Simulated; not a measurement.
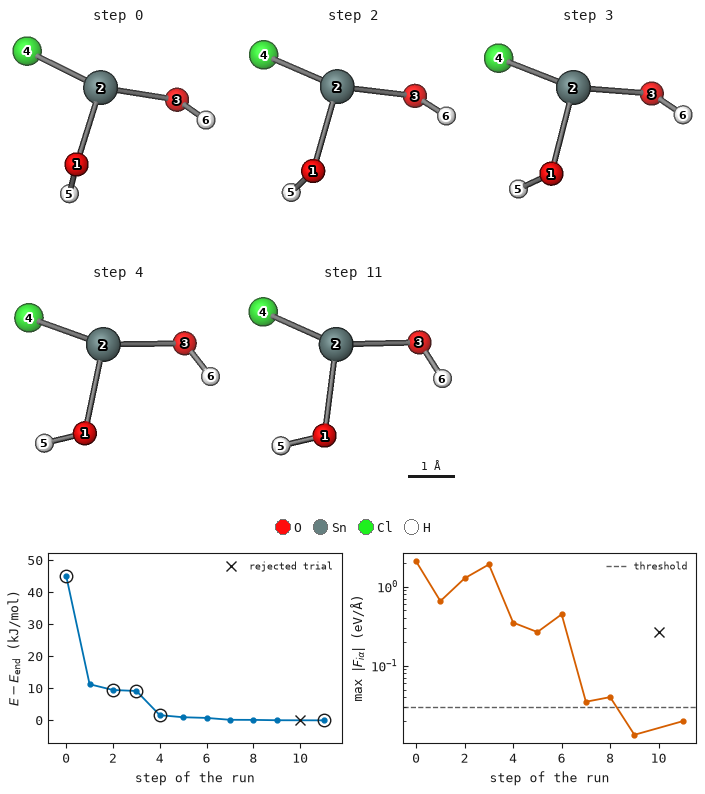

Frames of a relaxation of SnH$_{2}$O$_{2}$Cl (multiplicity 2) (coarse preliminary run), marked on the history of the run. A ball-and-stick model, seen at a tilt.

The start comes from a force field.

The calculation used an electronic-structure code, UKS PBE-D4/def2-SVP. Set-up: force threshold 0.03 eV/Å; at most 200 steps.

### What happens along the run?

The largest move after the best rigid fit is that of H5, 0.68 Å. By element the largest moves are H 0.68 Å, O 0.55 Å, Cl 0.17 Å, Sn 0.09 Å. Near-neighbour distances that change, for instance: Sn2–Cl4 2.293 → 2.411 Å, O1–Sn2 1.923 → 2.034 Å, Sn2–O3 1.960 → 2.027 Å, O3–H6 1.024 → 0.981 Å. Bond angles that change, for instance: O1–Sn2–O3 108.7° → 101.9°, Sn2–O1–H5 106.8° → 110.4°, Sn2–O3–H6 104.6° → 108.1°. Among other motions, groups turn about O1–Sn2 by about 95°, Sn2–O3 by about 30°. The energy falls by 45.1 kJ/mol in 10 accepted moves (11 points after the start). The largest force component goes from 2.1 to 0.02 eV/Å. The line search rejected the trial step at point 10 of the run, counted from 0. The forces were under the threshold at step 9 (counted from 0), but the run went on from there. The run took 14 s on 4 threads of Intel Xeon Platinum 8259CL @ 2.50GHz, on a shared host. From step 0 to 2: H5 moves most (0.29 Å), energy −35.7 kJ/mol. From step 2 to 3: H5 moves most (0.19 Å), energy −0.30 kJ/mol. From step 3 to 4: O3 moves most (0.20 Å), energy −7.56 kJ/mol. From step 4 to 11: H5 moves most (0.22 Å), energy −1.62 kJ/mol.

| step | E − E(0), kJ/mol | largest force component, eV/Å | note |
| --- | --- | --- | --- |
| 0 | 0.00 | 2.0773 |  |
| 1 | -33.85 | 0.6551 |  |
| 2 | -35.66 | 1.2720 |  |
| 3 | -35.96 | 1.9015 |  |
| 4 | -43.52 | 0.3508 |  |
| 5 | -44.17 | 0.2665 |  |
| 6 | -44.38 | 0.4464 |  |
| 7 | -44.97 | 0.0351 |  |
| 8 | -44.99 | 0.0402 |  |
| 9 | -45.10 | 0.0134 |  |
| 10 | -44.99 | 0.2678 | rejected |
| 11 | -45.14 | 0.0200 |  |
